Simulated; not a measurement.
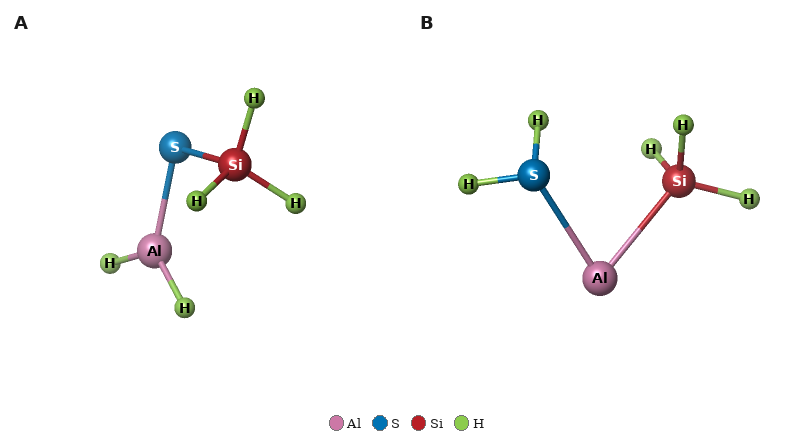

2 stationary structures of one formula. Geometries: PBE0-D4/def2-TZVP. Electronic energies: PBE0-D4/def2-TZVP, without zero-point energy. No frequency run is at hand to confirm each as a minimum. Each is one conformer, not always the lowest.

### Which is lowest in energy, and by how much?

A is lowest (Cs); B lies 57.5 kcal/mol above it (C1).

Of two timed runs behind this (PBE0-D4/def2-TZVP; inputs of 8 atoms), the shorter took 17 s of wall time and the longer 48 s, on 2 threads of Arm Neoverse V2. The hosts were shared, and the program was a development build.
